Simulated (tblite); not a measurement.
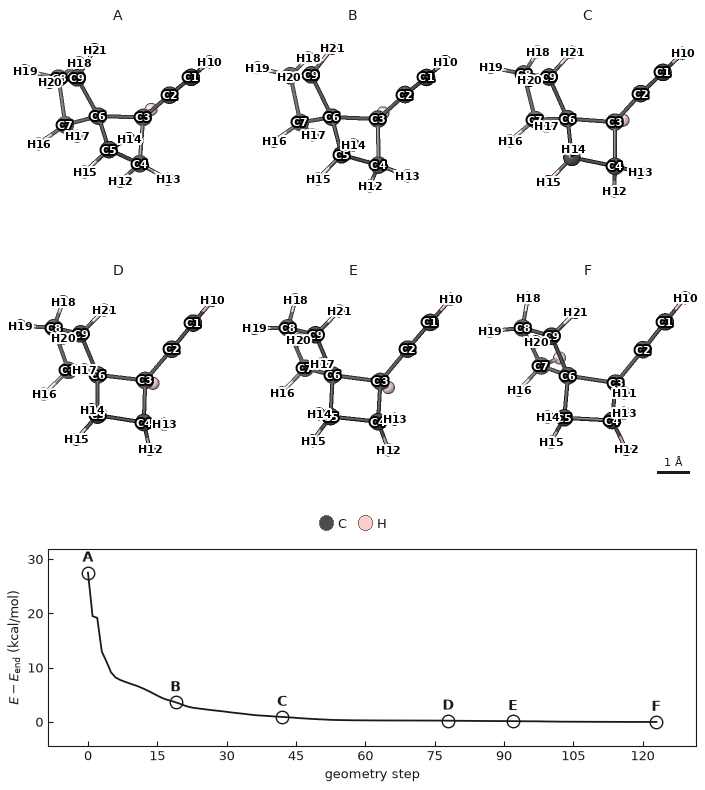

Frames of a relaxation of C$_{9}$H$_{12}$, marked on the history of the run. The picture is a ball-and-stick view, seen at a tilt.

Level of theory: GFN2-xTB geometry optimisation, gas phase (tblite 0.8.0). 

Q: Describe the path.

A: The energy falls by 27.5 kcal/mol in 123 geometry steps. The largest move after the best rigid fit is that of H14, 1.83 Å. Largest moves by element: H 1.83 Å, C 0.93 Å. Some distances before and after: C6–C9 1.449 → 1.535 Å, C3–C6 1.493 → 1.551 Å, C6–C7 1.487 → 1.535 Å, C4–H12 1.132 → 1.088 Å. Among the angles between lasting bonds that change: C5–C4–H12 106.0° → 116.3°, C8–C9–H20 105.2° → 115.1°, C6–C9–H21 121.6° → 113.3°. Groups turn about C3–C4 by about 55°, C3–C6 by about 50°, C5–C6 by about 50°. From step 0 to 19: H12 moves most (0.50 Å), energy −23.9 kcal/mol. From step 19 to 42: H atoms move most (0.49 Å), energy −2.70 kcal/mol. From step 42 to 78: H10 moves most (0.51 Å), energy −0.69 kcal/mol. From step 78 to 92: H atoms move most (0.29 Å), energy −0.09 kcal/mol. From step 92 to 123: H atoms move most (0.31 Å), energy −0.15 kcal/mol.

```csv
step,"E − E(0), kcal/mol"
0,0.00
1,-8.03
2,-8.33
3,-14.56
4,-16.38
5,-18.39
6,-19.35
7,-19.79
8,-20.12
9,-20.42
10,-20.71
16,-23.08
22,-24.78
28,-25.46
34,-26.06
40,-26.49
46,-26.83
52,-27.11
58,-27.22
64,-27.25
69,-27.26
75,-27.27
81,-27.31
87,-27.35
93,-27.38
99,-27.44
105,-27.48
111,-27.50
117,-27.52
123,-27.52
```

The GFN2-xTB geometry optimisation behind this (21 atoms in its input) took 0.93 s of wall time on one thread of AMD EPYC 7R43, with a peak memory of 0.18 GiB. The host was shared, so the time is rough.
